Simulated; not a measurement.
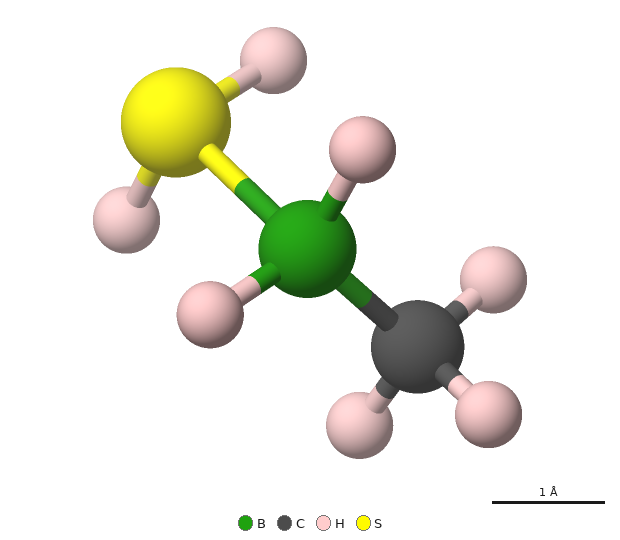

Computed geometry: PBE0-D4/def2-TZVP optimisation.

Give the formula.

CH₇BS, 10 atoms: 1 carbon, 7 hydrogen, 1 boron and 1 sulfur.

How many bonds of each kind are drawn?

3 C–H, 2 B–H, 2 S–H, 1 C–B, 1 B–S. Sticks follow a distance rule.

Give the symmetry (Schoenflies symbol).

Cs.

How many atoms are distinct by symmetry?

7: 1 B, 1 C, 2 H, 2 H, 1 S, 1 H, 2 H.

The parts below concern this one geometry. Atoms keep their numbers from picture to picture.

## Geometry

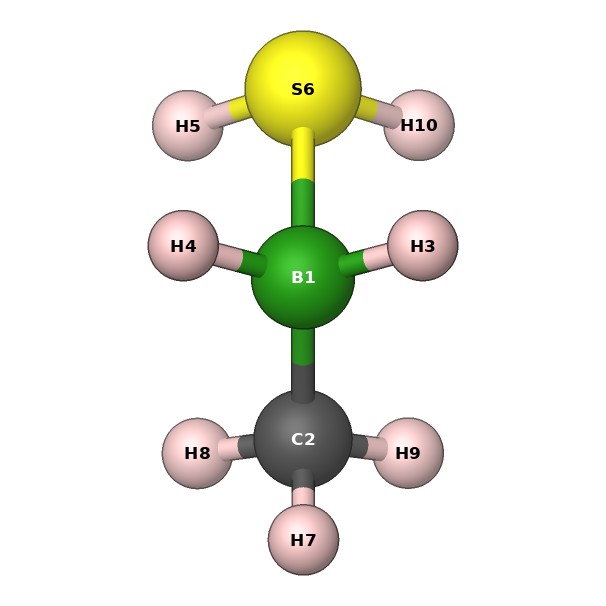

Numbered structure.

List the bonds and their lengths.

```csv
bond,length (Å)
B1–C2,1.595
B1–H3,1.213
B1–H4,1.213
B1–S6,2.005
C2–H7,1.095
C2–H8,1.096
C2–H9,1.096
H5–S6,1.347
S6–H10,1.347
```

## Electronic properties

Method: RKS PBE0-D4/def2-TZVP.

What does the calculation give?

- dipole moment: 3.51 D
- dispersion correction: −13.0 kJ/mol

## Vibrations

Harmonic vibrations computed with RKS PBE0-D4/def2-TZVP at a stationary point of the same level.

List the wavenumbers.

24 modes: 202, 228, 232, 373, 454, 600, 666, 807, 954, 956, 1054, 1083, 1167, 1218, 1325, 1467, 1467, 2462, 2498, 2676, 2688, 3020, 3085, 3092 cm⁻¹.

## Charges

The questions are on Mulliken charges. Method: RKS PBE0-D4/def2-TZVP.

Which atom carries the highest charge (most positive or least negative)?

H5, H10 (0.19 e).

And the lowest?

C2 (−0.43 e).

Give the Mulliken charges atom by atom.

```json
{"atom": "B1", "value (e)": "−0.22"}
{"atom": "C2", "value (e)": "−0.43"}
{"atom": "H3", "value (e)": "0.00"}
{"atom": "H4", "value (e)": "0.00"}
{"atom": "H5", "value (e)": "0.19"}
{"atom": "S6", "value (e)": "−0.04"}
{"atom": "H7", "value (e)": "0.13"}
{"atom": "H8", "value (e)": "0.10"}
{"atom": "H9", "value (e)": "0.10"}
{"atom": "H10", "value (e)": "0.19"}
```

Mulliken values depend strongly on the basis set and can even reverse the polarity of a bond.

Wall time of the runs with 10 atoms in the input: PBE0-D4/def2-TZVP, 38 s; PBE0-D4/def2-TZVP vibrational analysis, 1.9 min. They ran on 2 threads (processor not recorded). The times give a sense of scale, and aren't a controlled comparison. The program was a development build.
